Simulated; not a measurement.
# Phonons of ZrC

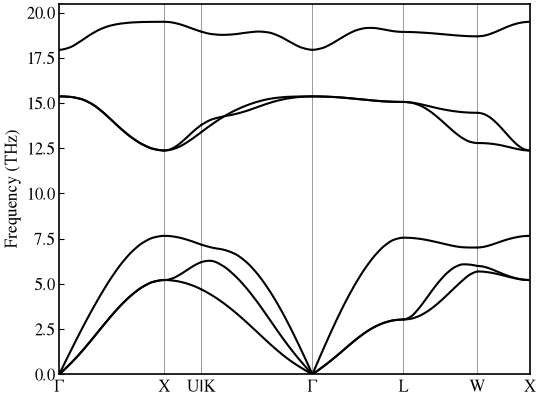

ZrC in the cubic space group F4̄3m; a = 5.090 Å. The phonons were computed with PBE from force constants that density-functional perturbation theory gave on 4 × 4 × 4 wavevectors (a plane-wave cutoff of 420 eV and 12 × 12 × 12 k-points), at the computed lattice constants.

With two atoms in the primitive cell there are six branches, three of them acoustic. The highest frequency on these lines is 19.49 THz, at X. A gap from 7.65 to 12.37 THz parts the acoustic from the optical branches on these lines. Close to Γ the long-range electric field of the longitudinal optical vibrations matters: towards X the highest mode starts at 17.94 THz, while without that field no zone-centre mode would lie above 15.36 THz.

| point | frequencies (THz) |
| --- | --- |
| Γ | 0.00 (3×), 15.36 (2×), 17.94 |
| X | 5.21 (2×), 7.65, 12.37 (2×), 19.49 |
| U, K | 4.70, 6.20, 7.17, 13.38, 13.78, 18.94 |
| L | 3.03 (2×), 7.55, 15.06 (2×), 18.93 |
| W | 5.68, 5.99, 7.01, 12.78, 14.46, 18.68 |

This is a hypothetical crystal: its structure was drawn up for calculations, not measured.

The run (DFPT phonons, PBE, ZrC, 2 atoms, k-mesh 12×12×12, cutoff 420 eV, q-mesh 4×4×4) took 2.4 min on 4 threads of Arm Neoverse V1, shared host.
